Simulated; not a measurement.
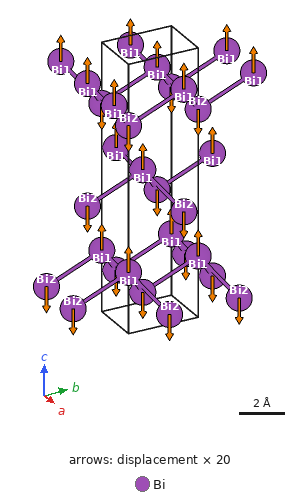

A relaxation of a crystal of Bi (built on the A7 type) (coarse preliminary run). The starting structure is drawn; orange arrows show the displacements (the part carried along by the change of the cell is left out), 20 times their true length.

Style: ball-and-stick. Shown: the conventional cell (3 times the calculation's cell), slightly off an axis. Lengths and directions refer to the drawn axes.

The calculation used DFT PBE, scalar-relativistic, plane waves, PAW. (plane-wave cutoff 600 eV; k-point mesh 6 × 6 × 6; occupations gaussian; smearing width 0.05 eV; no spin polarisation; cell and atoms relaxed; force threshold 0.03 eV/Å; at most 60 steps)

Q: What did the optimiser do to the structure, and how much energy did it gain?

A: The largest moves relative to the cell, 0.062 Å, are those of Bi1 and Bi2. Bi1 goes along +c. The drawn cell changes as follows: a = b 4.450 → 4.579 Å (+2.9 %), c 12.379 → 12.217 Å (−1.3 %); the volume changes by +4.5 %. Among the contacts that change: Bi1–Bi2 2.979 → 3.096 Å. The space group stays R-3m (No. 166). The energy falls by 49.4 meV per atom in 4 accepted moves (5 points after the start). Largest force component: 0.89 eV/Å at the start, 0.0077 eV/Å at the end. The pressure goes from 4.12 to 0.07 GPa. At 1 point the geometry stayed and the basis and grid were re-selected for the new cell (energy shift of less than 0.05 meV per atom at most each time).

A run of the PBE cell relaxation behind this (2 atoms in its input) took 14 s (wall time) on 2 threads (processor not recorded). The program was a development build.
